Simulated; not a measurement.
Single-point calculation, with input and output: Zr₂N

- system: Zr₂N (slab, 6 atoms in the cell)
- method: DFT PBE+D3(BJ), scalar-relativistic, plane waves, PAW, PAW set soft_1, no spin polarisation

Figures and captions count atoms from 1; the log counts them from 0 in places.

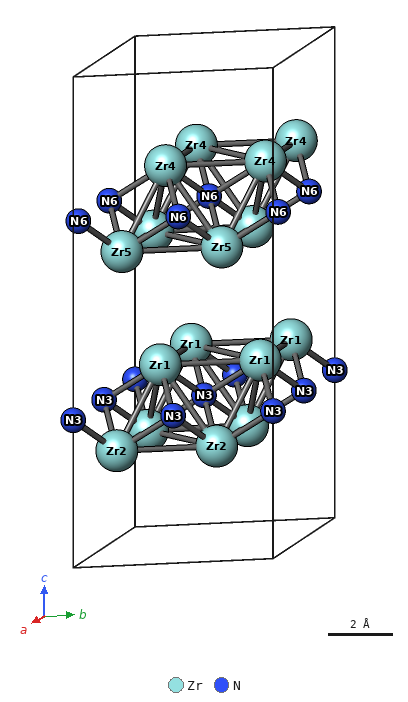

*The input geometry (ball-and-stick view of the 2 × 2 repeat of the cell, with the vacuum cut short, seen slightly off an axis; atoms are numbered from 1 in the order of the input).*

Near neighbours in the crystal (not all of them lie inside the picture): Zr has 3 N at 2.24 Å and 9 Zr at 3.11 to 3.22 Å; N has 6 Zr at 2.24 Å.

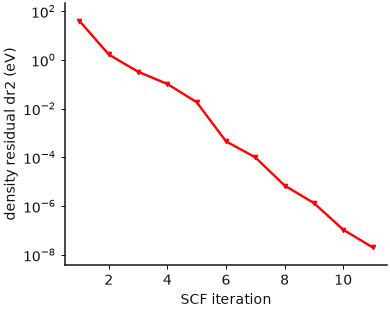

*Convergence of the self-consistent field: density residual dr2 against the SCF iteration.*

The residual falls at every step.

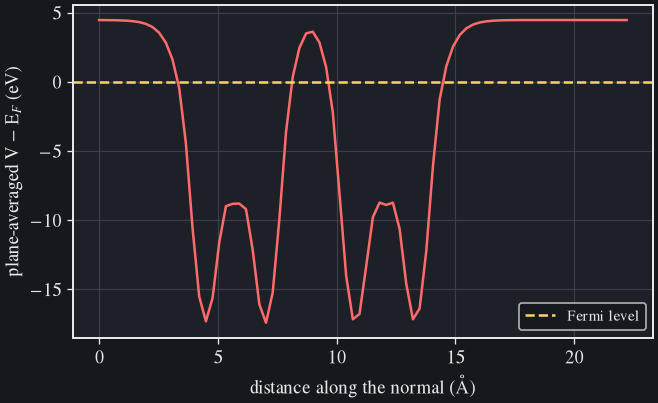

*Plane average of the electrostatic potential energy of an electron across the cell, from the Fermi level.*

The vacuum level lies 4.46 eV above the Fermi level.

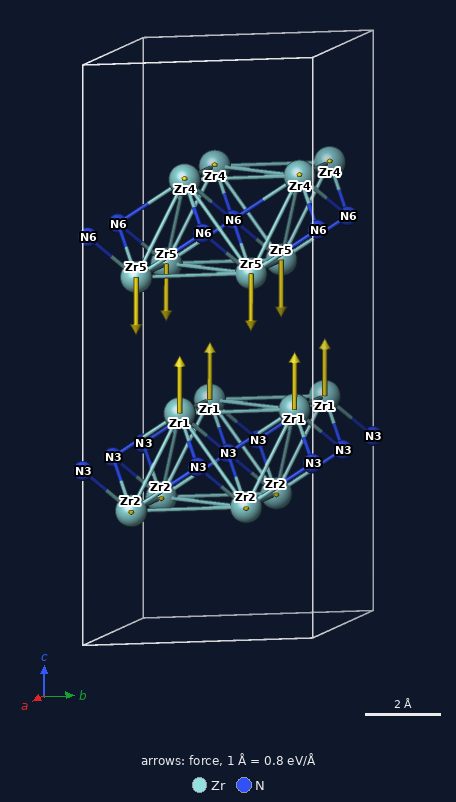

*Forces on the atoms as yellow arrows (ball-and-stick view of the 2 × 2 repeat of the cell, with the vacuum cut short, seen slightly off an axis; atoms are numbered from 1 in the order of the input); the smallest are left out.*

The largest act on Zr1, Zr5 (1.27 eV/Å). The geometry is not a stationary point of this energy.

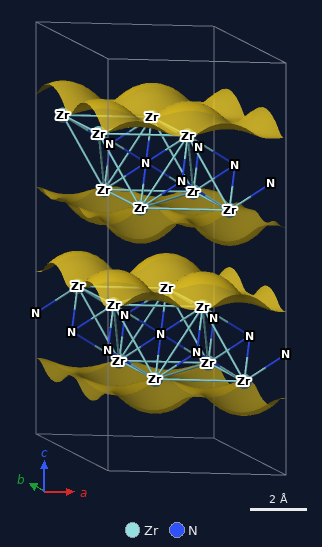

*Isosurface of the valence charge density (pseudo) at 0.15 e/Å³ (yellow), seen slightly off an axis. Sticks mark near contacts.*

At this value the density is joined into sheets; it holds about 95 % of the electrons treated as valence (semicore included). On the grid the lowest density along these lines, outside the cores, is 0.51 e/Å³ (Zr–N, 2.24 Å), 0.19 e/Å³ (Zr–Zr, 3.11 Å) and 0.18 e/Å³ (Zr–Zr, 3.22 Å). In a PAW calculation such maps are meaningful between the atoms, not at the nuclei.

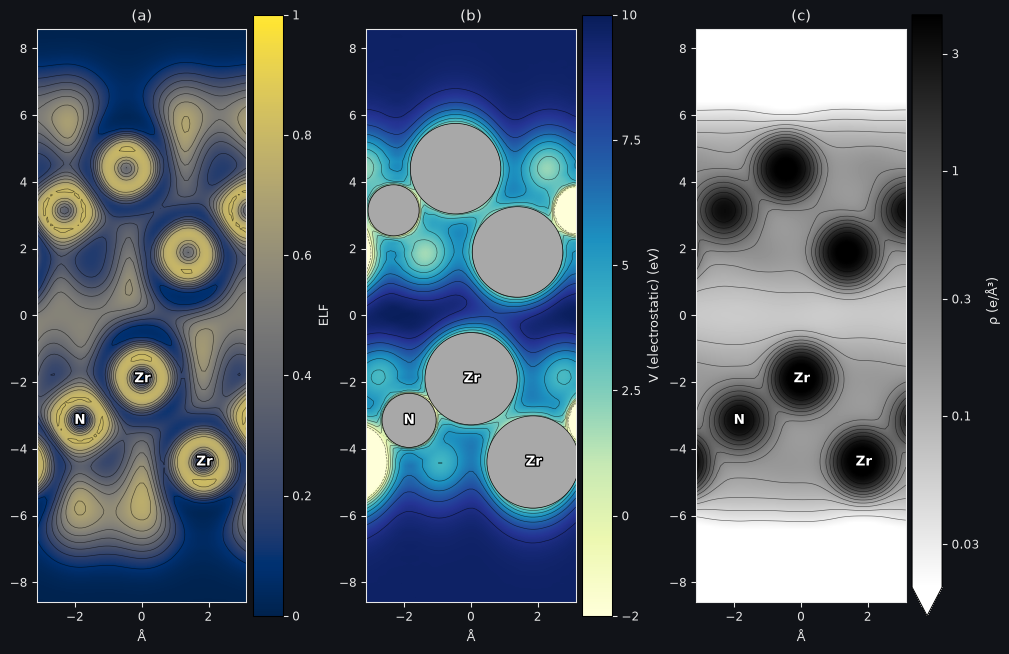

*(a) electron localisation function; (b) electrostatic potential energy of an electron; (c) valence electron density on the (110) plane of the calculation cell, a cut from vacuum to vacuum. Grey discs, where drawn, cover atomic cores.*

Zr–N (2.24 Å): ρ at the midpoint is about 0.52 e/Å³; the ELF peaks at about 0.80 in the valence shell of N, 0.6 Å from its nucleus, and drops to about 0.20 between the two atoms (a polar contact without a shared pair, in a metal). Zr–Zr (3.11 Å): the density is about 0.19 e/Å³ at the midpoint; the ELF is about 0.15 at the midpoint (no shared electron pair). The density dies away to nearly zero in the vacuum. The strong features right at Zr lie inside the PAW spheres (semicore, d or f shells) and say nothing about bonding.

The input that produced these results follows, with the program's output.

Input
```yaml
crystal:
  lattice:
    - [3.2174033418, 0.0, 0.0]
    - [-1.6087016709, 2.7863530283, 0.0]
    - [0.0, 0.0, 22.4910054321]
  atoms:
    - { symbol: Zr, position: [0.3333333333, 0.6666666667, 0.311035571] }
    - { symbol: Zr, position: [0.6666666667, 0.3333333333, 0.2000799837] }
    - { symbol: "N", position: [0.0, 0.0, 0.2555577773] }
    - { symbol: Zr, position: [0.1666666667, 1.6666666667, 0.5909475889] }
    - { symbol: Zr, position: [0.5, 1.3333333333, 0.4799920016] }
    - { symbol: "N", position: [-0.1666666667, 1.0, 0.5354697953] }
basis:
  ecutwfc: 420
kpoints:
  mp_grid: { grid: [12, 12, 1] }
hamiltonian:
  xc: pbe
  pseudopotentials: { kind: paw, paw: { folder: soft_1 } }
  dispersion: d3bj
scf:
  occupations: { method: gaussian, width: 0.1 }
output:
  forces: true
  eigenvalues: true
  write_density: true
  write_potential: true
  elf: true
  volumetric_format: npy
efield:
  axis: 3
  dipole_correction: true
  ramp_width: 0.04
```

Launched with:
```bash
dft run input.yaml --threads 1 --pin off --max-ram 3072MiB --backend cpu --events-out ev --progress --plain --runs-dir out
```

What the program printed
```
Engine: dft, aarch64-unknown-linux-gnu
Pseudopotentials: kind: paw
Pseudopotential: Zr, paw, valence charge 12, recommended cutoff 420 eV (normal), [file]
Pseudopotential: N, paw, valence charge 5, recommended cutoff 420 eV (normal), [file]
Functional definition: PBE
  parameter kappa = 0.804
  parameter beta = 0.06672455060314922
  exchange = pbe_x(kappa = kappa, mu = beta*pi^2/3)
  correlation = pbe_c(beta = beta)
Crystal: 6 atoms, lattice volume = 201.628 Å³
Basis set: ecut = 420 eV, 3987 PW (Γ), exchange–correlation on 48×48×320 points (8 copies of the dense FFT grid, shifted against one another)
Bands: 35, of which v1, the nominal top of the filled ones, is band 29 counted from 1 (28 counted from 0)
Symmetry: 1 space group operations
k-points: 74 of 144 (time reversal used)
Non-local potential: Zr, projectors of the file, l = 0: 3, l = 1: 2, l = 2: 2, l = 3: 1
Non-local potential: N, projectors of the file, l = 0: 2, l = 1: 2, l = 2: 1
PAW form: soft (Blöchl's): semilocal exchange-correlation on the pseudo side does not see the compensation charge
PAW one-centre angular grid: Zr, 590 points (default); XC on 64 Gauss nodes
PAW one-centre angular grid: N, 110 points (default); XC on 64 Gauss nodes
Initial density: superposition of atomic densities (neutral atoms: chi_scale 0, normalization atom)
Initial wavefunctions: pseudopotential atomic-orbital guess
Functional: x = pbe(κ = 0.804, μ = 0.2195149727645171), c = pbe(β = 0.06672455060314922)
SCF iter   1: F=—  HF=-17516.466403 eV  |F-HF|=—  |Δ(HF+E_count)|=         —  Δρ=8.39e-2  dr2=4.03e1  ethr=3.10e-3  p=-0.000 e·Å  D=-1.97e-6 V/Å  ΔV_dip=0.00 eV  dr2_dipole=4.16e-7  V_vac-E_F(+/−)=7.13/7.13 eV  ⟨swp⟩=7.0  Hψ=12432  notcnv=0
efield: sawtooth ramp at fractional position 0.8755 (placed from the atoms, in the widest stretch of the axis that holds none; the zero of the levels goes with the place), width 0.0400; the density the first Hamiltonian is built on has a dipole p = -0.000 e·Å; the dipole correction subtracts the counter field D = -1.97e-6 V/Å, which shifts the + side's vacuum level by +0.00 eV against the − side's; the planar-averaged density in the ramp window peaks in size at 2.8e-6 e/Å³
preconditioner: auto → LDOS  [metal: Δε(μ)=0.032 eV  Ē_g=6.219 eV  σ=0.100 eV  W_gap=0.18  n_scr=14 (ndim 8)  ℏωp=12.3 eV  f_vac=0.408  D(μ)=8.92/eV (n_scr^D=98)  β→1.0]
SCF iter   2: F=—  HF=-17509.491066 eV  |F-HF|=—  |Δ(HF+E_count)|=    6.98e0  Δρ=2.64e-2  dr2=1.69e0  ethr=3.10e-3  p=0.000 e·Å  D=2.62e-4 V/Å  ΔV_dip=-0.01 eV  dr2_dipole=4.58e-3  V_vac-E_F(+/−)=4.97/4.98 eV  ⟨swp⟩=4.9  Hψ=7151  notcnv=0  defer=47
SCF iter   3: F=—  HF=-17509.506059 eV  |F-HF|=—  |Δ(HF+E_count)|=   1.50e-2  Δρ=1.12e-2  dr2=3.30e-1  ethr=2.92e-3  p=0.000 e·Å  D=1.89e-5 V/Å  ΔV_dip=-0.00 eV  dr2_dipole=2.14e-3  V_vac-E_F(+/−)=4.67/4.67 eV  ⟨swp⟩=3.0  Hψ=5451  notcnv=0  defer=45
SCF iter   4: F=—  HF=-17509.430498 eV  |F-HF|=—  |Δ(HF+E_count)|=   7.56e-2  Δρ=5.11e-3  dr2=1.04e-1  ethr=5.69e-4  p=-0.000 e·Å  D=-1.77e-5 V/Å  ΔV_dip=0.00 eV  dr2_dipole=1.34e-4  V_vac-E_F(+/−)=4.52/4.52 eV  ⟨swp⟩=3.2  Hψ=5322  notcnv=0  defer=45
SCF iter   5: F=—  HF=-17509.420497 eV  |F-HF|=—  |Δ(HF+E_count)|=   1.00e-2  Δρ=1.77e-3  dr2=1.85e-2  ethr=1.79e-4  p=0.000 e·Å  D=3.49e-5 V/Å  ΔV_dip=-0.00 eV  dr2_dipole=4.87e-5  V_vac-E_F(+/−)=4.51/4.51 eV  ⟨swp⟩=2.4  Hψ=4290  notcnv=0  defer=44
SCF iter   6: F=—  HF=-17509.419383 eV  |F-HF|=—  |Δ(HF+E_count)|=   1.11e-3  Δρ=4.07e-4  dr2=4.58e-4  ethr=3.19e-5  p=0.000 e·Å  D=5.99e-5 V/Å  ΔV_dip=-0.00 eV  dr2_dipole=1.12e-5  V_vac-E_F(+/−)=4.50/4.50 eV  ⟨swp⟩=2.4  Hψ=4363  notcnv=0  defer=44
SCF iter   7: F=—  HF=-17509.419398 eV  |F-HF|=—  |Δ(HF+E_count)|=   1.51e-5  Δρ=1.17e-4  dr2=1.01e-4  ethr=7.90e-7  p=0.000 e·Å  D=3.92e-5 V/Å  ΔV_dip=-0.00 eV  dr2_dipole=4.33e-7  V_vac-E_F(+/−)=4.47/4.48 eV  ⟨swp⟩=2.3  Hψ=4139  notcnv=0  defer=44
SCF iter   8: F=—  HF=-17509.419417 eV  |F-HF|=—  |Δ(HF+E_count)|=   1.88e-5  Δρ=4.66e-5  dr2=7.01e-6  ethr=1.75e-7  p=0.000 e·Å  D=2.37e-5 V/Å  ΔV_dip=-0.00 eV  dr2_dipole=4.24e-8  V_vac-E_F(+/−)=4.46/4.46 eV  ⟨swp⟩=2.0  Hψ=2988  notcnv=0  defer=44
SCF iter   9: F=—  HF=-17509.419292 eV  |F-HF|=—  |Δ(HF+E_count)|=   1.25e-4  Δρ=2.29e-5  dr2=1.34e-6  ethr=1.21e-8  p=0.000 e·Å  D=4.27e-6 V/Å  ΔV_dip=-0.00 eV  dr2_dipole=6.29e-8  V_vac-E_F(+/−)=4.46/4.46 eV  ⟨swp⟩=3.5  Hψ=5433  notcnv=0  defer=44
SCF iter  10: F=—  HF=-17509.419292 eV  |F-HF|=—  |Δ(HF+E_count)|=   1.43e-7  Δρ=5.47e-6  dr2=1.08e-7  ethr=2.30e-9  p=0.000 e·Å  D=1.57e-6 V/Å  ΔV_dip=-0.00 eV  dr2_dipole=4.14e-10  V_vac-E_F(+/−)=4.46/4.46 eV  ⟨swp⟩=2.0  Hψ=3420  notcnv=0  defer=44
SCF iter  11: F=-17509.419292 eV  HF=-17509.419292 eV  |F-HF|=2.86e-9  |Δ(HF+E_count)|=   3.92e-8  Δρ=2.95e-6  dr2=2.04e-8  ethr=1.72e-10  p=-0.000 e·Å  D=-2.73e-7 V/Å  ΔV_dip=0.00 eV  dr2_dipole=5.50e-10  V_vac-E_F(+/−)=4.46/4.46 eV  ⟨swp⟩=20.0  Hψ=23214  notcnv=0
WARN: efield: at this solve's end the planar-averaged density reaches 1.21e-5 e/Å³ inside the ramp window [0.8311, 0.9600] (bound 1e-5 e/Å³); the window's nearer edge stands 5.40 Å from this solve's nearest atom along the axis. Its work functions, free energy, forces, stress, dipole, levels and responses can be off, and this figure does not tell by how much. A short vacuum, a low `basis.ecutwfc` or `basis.ecutrho_ratio` and negative occupations (`scf.occupations.method`) can put density there. See the manual's quickstart, § The vacuum guard
SCF 1 converged in 11 iterations: F = -17509.419292 eV  dr2 = 2.04e-8
  greatest PAW one-centre occupation: 0.997 electrons in one spin orbital (limit 2), on the Zr atom at site 3 (counted from 0), in its partial waves of l = 0
WARN: The output density's exchange-correlation potential varies sharply where the density is thin. Do not read a vacuum level from v_tot or v_xc, or from such a field of the output density. On a cell that repeats whose density bears no net charge and no dipole along the vacuum's axis use v_es (v_loc + v_h of the components); under efield.dipole_correction with no amplitude use v_es + v_field, which holds any external_charges[].barrier, or the levels of the report's work_function block, which leave it out; under a non-zero efield.amplitude the vacuum is tilted and has no level; on a cell that repeats and bears such a dipole with no correction it is tilted too, and efield.dipole_correction with no amplitude gives each side of its ramp a level where efield: is served; in a cell that repeats whose density bears a net charge (total_charge, or a fill off its count) it is curved and has none; of a slab under crystal.periodic whose density bears no net charge use v_es, which has a level on each side, short of where the two are joined; of another it falls or rises all the way out and has none; of a slab beside external_charges read slab_vacuum_level instead, which it has where they leave it neutral. The grid or the basis barely resolves most such structure, and the values can differ between equally converged runs; as a rule a tighter scf.convergence.dr2_threshold does not remove it. Where the density itself ripples (under the LDA too) a higher basis.ecutwfc lessens it. The files hold the spikes' plane waves up to the density's cutoff. Files: v_tot_of_output_density and the like, and their columns of v_z.tsv (output.write_potential); v_xc_of_output_density and the like, and their columns of v_comp_z.tsv (output.write_potential_components). Measured: with its Gaussian average of σ = 0.25 Å subtracted twice, the exchange-correlation potential is over 0.1 eV at 1924 of the grid points where the equally averaged density (valence and model cores) is under 1e-3 e/Å³, and 0.693 eV at the most among them, at an averaged density of 7.8e-7 e/Å³. The input density's (outcome.potential() and, of a run that writes arrays, v_tot and v_xc) is over 0.1 eV, so measured, at 3 points of its own thin density, 0.107 eV at the most. See output.write_potential in the manual, Limitations
SCF converged after 11 iterations
Free energy (F): -17509.419292 eV
Harris-Foulkes:  -17509.419292 eV  (|F-HF|=2.86e-9)
Internal energy: -17509.375040 eV  (E = F + TS)
E sigma→0 (E₀):  -17509.397166 eV
Entropy (-TS):   -0.044252 eV (-7.375 meV/atom)
Fermi energy:    5.200964 eV
Dipole field:    D = -0.000032 V/Å  (p = -0.000035 e·Å, saw-weighted, corrected)
Work function:   Φ+ = 4.4576 eV   Φ− = 4.4569 eV
Levels:          The Fermi level and band energies are counted from a zero that moves with the ramp; work functions are not
Vacuum region:   at the solve's end the planar-averaged density reaches 1.21e-5 e/Å³ inside the ramp window [0.8311, 0.9600] (bound 1e-5 e/Å³)
--- Per-component energies (eV) ---
  E_band       = -879.475767
  E_kinetic    = 1525.004788
  E_local      = -33100.921607  (includes V_loc(G=0)·N_el)
  E_nonlocal   = 367.248158
  E_hartree    = 15814.800074
  E_xc         = -738.807825
  E_vxc        = -883.529303  (∫ρ·V_xc dr)
  E_paw        = -12110.863598  (= ΣΔE_a)
  E_vpaw       = -416.868526  (= ΣTr[D̂ρ^β])
  E_aug_tail   = 0.001613  (compensation charges beyond the density's cutoff)
  E_efield     = 0.000000  (sawtooth field / dipole correction)
  E_vefield    = 0.000000  (∫n·V_field dr)
  E_ewald      = 10736.099896
  E_disp       = -1.936540  (pairwise vdW)
  E_smearing   = -0.044252  (= −TS)
  E_closure    = -0.000000  (closes the sum)
  Σ components = -17509.419292   (vs F -17509.419292, Δ=0.00e0)
--- Forces (eV/Å), atoms counted from 1 ---
  atom   1  Zr     0.00803150     0.00727507     1.26560868
  atom   2  Zr    -0.02853103    -0.00202615    -0.09232077
  atom   3  N      0.02623647     0.00982908     0.06383512
  atom   4  Zr     0.02853096     0.00202608     0.09236498
  atom   5  Zr    -0.00803159    -0.00727514    -1.26565071
  atom   6  N     -0.02623730    -0.00982859    -0.06382469
  max |Σ_I F_I| component: 1.26e-5 eV/Å
--- Band table (eV; the first three rows and the last of 74) ---
  k-point 0: bands = ["-44.0105", "-44.0096", "-43.8922", "-43.8916", "-22.6335", "-22.6200", "-21.8161", "-21.7986", "-21.6598", "-21.6596", "-21.6448", "-21.6435", "-21.5677", "-21.5676", "-21.5636", "-21.5630", "-10.1193", "-10.1101", "-1.3762", "-1.3319", "0.2255", "0.2271", "0.2271", "0.2299", "2.6575", "3.7149", "4.1333", "5.0237", "5.1095", "5.6766", "5.6848", "5.6990", "5.7030", "6.8517", "6.9772"]
  k-point 1: bands = ["-44.0023", "-44.0014", "-43.8875", "-43.8869", "-22.6181", "-22.6054", "-21.8315", "-21.8154", "-21.6983", "-21.6982", "-21.6712", "-21.6705", "-21.6146", "-21.6141", "-21.5712", "-21.5709", "-10.0879", "-10.0800", "-1.2266", "-1.1854", "0.0509", "0.0749", "0.2485", "0.2503", "2.8390", "3.8864", "4.1563", "5.0400", "5.1479", "5.2252", "5.2765", "5.8308", "5.8471", "6.5125", "6.8605"]
  k-point 2: bands = ["-43.9796", "-43.9788", "-43.8749", "-43.8744", "-22.5790", "-22.5687", "-21.9312", "-21.9225", "-21.7743", "-21.7708", "-21.7333", "-21.7274", "-21.7207", "-21.7196", "-21.5897", "-21.5894", "-10.0149", "-10.0101", "-0.8622", "-0.8263", "-0.2701", "-0.2207", "0.2950", "0.2968", "3.1491", "4.0970", "4.1828", "4.5143", "4.5316", "5.1128", "5.5162", "6.2277", "6.2494", "6.2891", "6.6683"]
  k-point 73: bands = ["-43.8755", "-43.8752", "-43.8326", "-43.8325", "-22.6504", "-22.6476", "-22.4562", "-22.4502", "-22.0239", "-22.0198", "-21.9019", "-21.9006", "-21.8421", "-21.8355", "-21.6864", "-21.6856", "-9.8970", "-9.8949", "-1.0698", "-1.0421", "0.1602", "0.1654", "0.2985", "0.3053", "2.7191", "2.7575", "5.0648", "5.2810", "5.5545", "5.5711", "6.7346", "6.8382", "7.5385", "7.6318", "8.0721"]
```

Results in brief

| quantity | value |
| --- | --- |
| outcome | converged |
| electrons treated | 58 |
| free energy | −17509.4193 eV |
| work function, top face | 4.46 eV |
| work function, bottom face | 4.46 eV |
| Fermi energy | 5.201 eV |
| gap on the k-point mesh | none (metallic) |
| work function (upper face) | 4.46 eV |
| largest force (length of the vector) | 1.266 eV/Å |
| hardware | 1 thread of Arm Neoverse N1, 98 GiB of memory available, shared host |
| wall time | 2.1 min |
| peak memory | 0.61 GiB |

Warnings of the run: the density in the vacuum is higher than it should be, so vacuum levels may be off; the exchange-correlation potential is rough where the density is thin.
